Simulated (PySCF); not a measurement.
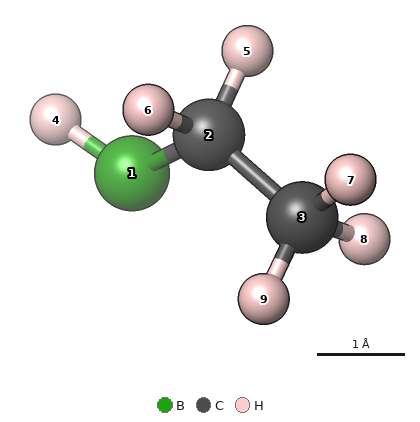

**Figure 1.** The input geometry (ball-and-stick view, seen at a tilt; atoms are numbered from 1 in the order of the input). Bond lengths as drawn: B–C 1.54 Å, B–H 1.20 Å, C–C 1.52 Å and C–H 1.09 to 1.10 Å.

# C2H6B: geometry relaxation (part 1 of 2)

The run: geometry relaxation of C2H6B, multiplicity 2, SMILES [BH]CC. Method and program: BP86/6-31G*, UKS (PySCF 2.14.0).

The geometry comes from this level: PBE0-D4/def2-TZVP. Figures and captions count atoms from 1; the log counts them from 0 in places.

**The input (job.py)**
```python
# [BH]CC
from pyscf import gto, dft
from pyscf.geomopt.geometric_solver import kernel as optimise

system = gto.M(
    atom=[
    ('B', (-1.415300, 0.517300, -0.623600)),
    ('C', (0.077500, 0.346900, -0.300600)),
    ('C', (0.504700, -0.731500, 0.688600)),
    ('H', (-1.915600, 1.307200, -1.370300)),
    ('H', (0.580700, 0.211000, -1.273200)),
    ('H', (0.428600, 1.341200, 0.024500)),
    ('H', (1.588300, -0.746200, 0.828800)),
    ('H', (0.197300, -1.721000, 0.344100)),
    ('H', (0.042200, -0.571000, 1.664600)),
],
    charge=0,
    basis='6-31g*',
    max_memory=1860,
    verbose=3,
    spin=1,
)

mf = dft.UKS(system, xc='bp86')
mf.conv_tol = 1e-10
mf.grids.level = 4
converged, mol_eq = optimise(mf, maxsteps=60, convergence_set='GAU_TIGHT')
print('converged:', converged)
print(mol_eq.tostring())

mf.reset(mol_eq)
system = mol_eq
mf.kernel()
if not mf.converged:
    mf = mf.newton().run(mf.mo_coeff, mf.mo_occ)
etot = mf.e_tot
print('E(%s) = %.9f' % ('BP86', etot))
```

Launched with:
```bash
OMP_NUM_THREADS=1 python job.py
```

**What the program printed**
```
#|     Arguments passed to driver run_optimizer():      |#
convergence_set           GAU_TIGHT
customengine              <pyscf.geomopt.geometric_solver.PySCFEngine object>
maxiter                   60
----------------------------------------------------------
Custom engine selected.
Bonds will be generated from interatomic distances less than 1.20 times sum of covalent radii
27 internal coordinates being used (instead of 27 Cartesians)
Internal coordinate system (atoms numbered from 1):
Distance 1-2
Distance 1-4
Distance 2-3
Distance 2-5
Distance 2-6
Distance 3-7
Distance 3-8
Distance 3-9
Angle 2-1-4
Angle 1-2-3
Angle 1-2-5
Angle 1-2-6
Angle 3-2-5
Angle 3-2-6
Angle 5-2-6
Angle 2-3-7
Angle 2-3-8
Angle 2-3-9
Angle 7-3-8
Angle 7-3-9
Angle 8-3-9
Dihedral 4-1-2-3
Dihedral 4-1-2-5
Dihedral 4-1-2-6
Dihedral 1-2-3-7
Dihedral 1-2-3-8
Dihedral 1-2-3-9
Dihedral 5-2-3-7
Dihedral 5-2-3-8
Dihedral 5-2-3-9
Dihedral 6-2-3-7
Dihedral 6-2-3-8
Dihedral 6-2-3-9
Translation-X 1-9
Translation-Y 1-9
Translation-Z 1-9
Rotation-A 1-9
Rotation-B 1-9
Rotation-C 1-9
<class 'geometric.internal.Distance'> : 8
<class 'geometric.internal.Angle'> : 13
<class 'geometric.internal.Dihedral'> : 12
<class 'geometric.internal.TranslationX'> : 1
<class 'geometric.internal.TranslationY'> : 1
<class 'geometric.internal.TranslationZ'> : 1
<class 'geometric.internal.RotationA'> : 1
<class 'geometric.internal.RotationB'> : 1
<class 'geometric.internal.RotationC'> : 1
> ===== Optimization Info: ====
> Job type: Energy minimization
> Maximum number of optimization cycles: 60
> Initial / maximum trust radius (Angstrom): 0.100 / 0.300
> Convergence Criteria:
> Will converge when all 5 criteria are reached:
>  |Delta-E| < 1.00e-06
>  RMS-Grad  < 1.00e-05
>  Max-Grad  < 1.50e-05
>  RMS-Disp  < 4.00e-05
>  Max-Disp  < 6.00e-05
> === End Optimization Info ===

Geometry optimization cycle 1
Cartesian coordinates (Angstrom)
 Atom        New coordinates             dX        dY        dZ
   B  -1.415300   0.517300  -0.623600    0.000000  0.000000  0.000000
   C   0.077500   0.346900  -0.300600   -0.000000  0.000000  0.000000
   C   0.504700  -0.731500   0.688600    0.000000  0.000000  0.000000
   H  -1.915600   1.307200  -1.370300    0.000000  0.000000  0.000000
   H   0.580700   0.211000  -1.273200    0.000000  0.000000  0.000000
   H   0.428600   1.341200   0.024500    0.000000  0.000000 -0.000000
   H   1.588300  -0.746200   0.828800    0.000000  0.000000  0.000000
   H   0.197300  -1.721000   0.344100    0.000000  0.000000  0.000000
   H   0.042200  -0.571000   1.664600    0.000000  0.000000  0.000000

WARN: Mole.unit (angstrom) is changed to Bohr

WARN: HOMO -0.164881480315809 >= LUMO -0.164881480315809

converged SCF energy = -104.561070533493  <S^2> = 0.75139476  2S+1 = 2.0013943
--------------- UKS_Scanner gradients ---------------
         x                y                z
0 B     0.0063660549     0.0032899659    -0.0021202414
1 C     0.0019429635    -0.0006425887     0.0008212872
2 C    -0.0005999728     0.0004483221    -0.0004763719
3 H     0.0019399284    -0.0039072247     0.0036318881
4 H    -0.0039571811     0.0007675528     0.0066416016
5 H    -0.0029382088    -0.0068821594    -0.0021435433
6 H    -0.0081422111     0.0005067438    -0.0013855658
7 H     0.0021321562     0.0073319613     0.0022592787
8 H     0.0032555330    -0.0009121698    -0.0072288175
----------------------------------------------
cycle 1: E = -104.561070533  dE = -104.561  norm(grad) = 0.0202542
Step    0 : Gradient = 6.751e-03/8.275e-03 (rms/max) Energy = -104.5610705335
Hessian Eigenvalues: 2.30000e-02 2.30000e-02 5.00000e-02 ... 3.44989e-01 3.45919e-01 3.45942e-01

Geometry optimization cycle 2
Cartesian coordinates (Angstrom)
 Atom        New coordinates             dX        dY        dZ
   B  -1.433390   0.522539  -0.630308   -0.018090  0.005239 -0.006708
   C   0.074832   0.351561  -0.304985   -0.002668  0.004661 -0.004385
   C   0.510421  -0.739163   0.695993    0.005721 -0.007663  0.007393
   H  -1.932513   1.322870  -1.385983   -0.016913  0.015670 -0.015683
   H   0.585721   0.215137  -1.287508    0.005021  0.004137 -0.014308
   H   0.432158   1.356423   0.022972    0.003558  0.015223 -0.001528
   H   1.606389  -0.755689   0.839131    0.018089 -0.009489  0.010331
   H   0.200779  -1.740790   0.349752    0.003479 -0.019790  0.005652
   H   0.044093  -0.579026   1.683882    0.001893 -0.008026  0.019282
converged SCF energy = -104.561913540276  <S^2> = 0.75139786  2S+1 = 2.0013974
--------------- UKS_Scanner gradients ---------------
         x                y                z
0 B     0.0007322794     0.0009972951    -0.0007828588
1 C     0.0001150750    -0.0006209594     0.0005565913
2 C     0.0000122993     0.0001319176    -0.0001214182
3 H    -0.0003739983    -0.0003489962     0.0002612444
4 H    -0.0003874467     0.0002996581    -0.0000952996
5 H    -0.0003599830     0.0000898564    -0.0003349406
6 H     0.0000271999    -0.0002399170     0.0002167282
7 H     0.0001058575    -0.0000763301     0.0002372781
8 H     0.0001276772    -0.0002323343     0.0000623850
----------------------------------------------
cycle 2: E = -104.56191354  dE = -0.000843007  norm(grad) = 0.00199152
Step    1 : Displace = 1.905e-02/2.790e-02 (rms/max) Trust = 1.000e-01 (=) Grad = 6.638e-04/1.464e-03 (rms/max) E (change) = -104.5619135403 (-8.430e-04) Quality = 0.994
Hessian Eigenvalues: 2.30000e-02 2.30000e-02 5.00000e-02 ... 3.45326e-01 3.45930e-01 3.47918e-01

Geometry optimization cycle 3
Cartesian coordinates (Angstrom)
 Atom        New coordinates             dX        dY        dZ
   B  -1.435372   0.519424  -0.627836   -0.001981 -0.003114  0.002473
   C   0.074293   0.351608  -0.305080   -0.000539  0.000047 -0.000095
   C   0.509746  -0.738482   0.695333   -0.000675  0.000681 -0.000661
   H  -1.929524   1.322291  -1.385166    0.002989 -0.000579  0.000817
   H   0.587381   0.213237  -1.286611    0.001660 -0.001901  0.000897
   H   0.433688   1.355474   0.024955    0.001530 -0.000949  0.001983
   H   1.606033  -0.753174   0.836870   -0.000356  0.002516 -0.002261
   H   0.199580  -1.739672   0.347597   -0.001199  0.001118 -0.002156
   H   0.042764  -0.576863   1.682913   -0.001329  0.002164 -0.000970
converged SCF energy = -104.561927184399  <S^2> = 0.75139013  2S+1 = 2.0013896
--------------- UKS_Scanner gradients ---------------
         x                y                z
0 B     0.0002175410     0.0002516611    -0.0001935047
1 C    -0.0000609949    -0.0005653561     0.0004852778
2 C    -0.0000460845     0.0002813984    -0.0002531996
3 H    -0.0000993866    -0.0000892730     0.0000668277
4 H    -0.0000049908     0.0000477779    -0.0001635724
5 H    -0.0000204466     0.0001671945    -0.0000272566
6 H     0.0001212828    -0.0000016956     0.0000175500
7 H    -0.0000451986    -0.0001086165    -0.0000391607
8 H    -0.0000627887     0.0000171173     0.0001067469
----------------------------------------------
cycle 3: E = -104.561927184  dE = -1.36441e-05  norm(grad) = 0.000989383
Step    2 : Displace = 2.828e-03/4.448e-03 (rms/max) Trust = 1.414e-01 (+) Grad = 3.298e-04/7.476e-04 (rms/max) E (change) = -104.5619271844 (-1.364e-05) Quality = 1.171
Hessian Eigenvalues: 2.29998e-02 2.30000e-02 4.99997e-02 ... 3.45281e-01 3.45930e-01 3.52743e-01

Geometry optimization cycle 4
Cartesian coordinates (Angstrom)
 Atom        New coordinates             dX        dY        dZ
   B  -1.436202   0.518630  -0.627253   -0.000830 -0.000794  0.000582
   C   0.074044   0.352032  -0.305472   -0.000250  0.000424 -0.000393
   C   0.509656  -0.738433   0.695288   -0.000091  0.000049 -0.000044
   H  -1.928535   1.322396  -1.385179    0.000989  0.000105 -0.000013
   H   0.587605   0.213077  -1.286443    0.000224 -0.000159  0.000169
   H   0.433903   1.355319   0.025129    0.000215 -0.000155  0.000174
   H   1.605781  -0.752959   0.836635   -0.000252  0.000215 -0.000236
   H   0.199623  -1.739470   0.347566    0.000043  0.000202 -0.000031
   H   0.042844  -0.576774   1.682738    0.000079  0.000088 -0.000174
converged SCF energy = -104.561928404538  <S^2> = 0.7513872  2S+1 = 2.0013867
--------------- UKS_Scanner gradients ---------------
         x                y                z
0 B     0.0000090435     0.0000127442    -0.0000097294
1 C    -0.0000449017    -0.0001410421     0.0001173723
2 C    -0.0000033245     0.0000704980    -0.0000618176
3 H     0.0000026003    -0.0000023261     0.0000027997
4 H     0.0000272471     0.0000149466    -0.0000473875
5 H     0.0000230768     0.0000521278    -0.0000054315
6 H     0.0000056665     0.0000059296    -0.0000038347
7 H    -0.0000087945    -0.0000135555    -0.0000046665
8 H    -0.0000116732     0.0000008729     0.0000124431
----------------------------------------------
cycle 4: E = -104.561928405  dE = -1.22014e-06  norm(grad) = 0.000228022
Step    3 : Displace = 6.247e-04/1.300e-03 (rms/max) Trust = 2.000e-01 (+) Grad = 7.601e-05/1.889e-04 (rms/max) E (change) = -104.5619284045 (-1.220e-06) Quality = 1.134
Hessian Eigenvalues: 2.29979e-02 2.30000e-02 4.99962e-02 ... 3.45461e-01 3.45930e-01 3.47693e-01

Geometry optimization cycle 5
Cartesian coordinates (Angstrom)
 Atom        New coordinates             dX        dY        dZ
   B  -1.436217   0.518594  -0.627236   -0.000016 -0.000036  0.000017
   C   0.074104   0.352166  -0.305580    0.000060  0.000135 -0.000108
   C   0.509674  -0.738445   0.695307    0.000018 -0.000012  0.000018
   H  -1.928579   1.322359  -1.385180   -0.000044 -0.000037 -0.000001
   H   0.587650   0.213048  -1.286429    0.000046 -0.000029  0.000014
   H   0.433937   1.355311   0.025167    0.000033 -0.000008  0.000038
   H   1.605779  -0.753053   0.836707   -0.000002 -0.000094  0.000072
   H   0.199623  -1.739438   0.347564    0.000001  0.000032 -0.000002
   H   0.042864  -0.576746   1.682719    0.000021  0.000028 -0.000020
converged SCF energy = -104.561928436948  <S^2> = 0.75138692  2S+1 = 2.0013864
--------------- UKS_Scanner gradients ---------------
         x                y                z
0 B    -0.0000051236    -0.0000044587     0.0000036122
1 C    -0.0000183900    -0.0000283194     0.0000225774
2 C     0.0000047243     0.0000160249    -0.0000131802
3 H     0.0000062793     0.0000049117    -0.0000031840
4 H     0.0000067593     0.0000074529    -0.0000058148
5 H     0.0000074795     0.0000075794    -0.0000060916
6 H    -0.0000023095    -0.0000005462     0.0000007141
7 H     0.0000000613    -0.0000002409     0.0000014433
8 H    -0.0000005421    -0.0000022071    -0.0000003219
----------------------------------------------
cycle 5: E = -104.561928437  dE = -3.24093e-08  norm(grad) = 5.03461e-05
Step    4 : Displace = 8.137e-05/1.824e-04 (rms/max) Trust = 2.828e-01 (+) Grad = 1.678e-05/4.062e-05 (rms/max) E (change) = -104.5619284369 (-3.241e-08) Quality = 0.887
Hessian Eigenvalues: 2.29525e-02 2.30000e-02 4.98262e-02 ... 3.45364e-01 3.45930e-01 3.49694e-01

Geometry optimization cycle 6
Cartesian coordinates (Angstrom)
 Atom        New coordinates             dX        dY        dZ
   B  -1.436146   0.518593  -0.627242    0.000072 -0.000001 -0.000006
   C   0.074196   0.352226  -0.305620    0.000092  0.000059 -0.000040
   C   0.509675  -0.738448   0.695315    0.000002 -0.000003  0.000009
   H  -1.928685   1.322276  -1.385150   -0.000106 -0.000082  0.000030
   H   0.587730   0.213025  -1.286437    0.000080 -0.000024 -0.000008
   H   0.433999   1.355328   0.025205    0.000062  0.000018  0.000038
   H   1.605778  -0.753110   0.836747   -0.000002 -0.000057  0.000041
   H   0.199583  -1.739415   0.347546   -0.000040  0.000023 -0.000018
   H   0.042842  -0.576705   1.682705   -0.000022  0.000041 -0.000013
converged SCF energy = -104.561928443228  <S^2> = 0.75138692  2S+1 = 2.0013864
```

Cost: the PySCF run behind this (9 atoms in its input) took 88 s of wall time on one thread of Arm Neoverse V1. The host was shared, so the time is rough.
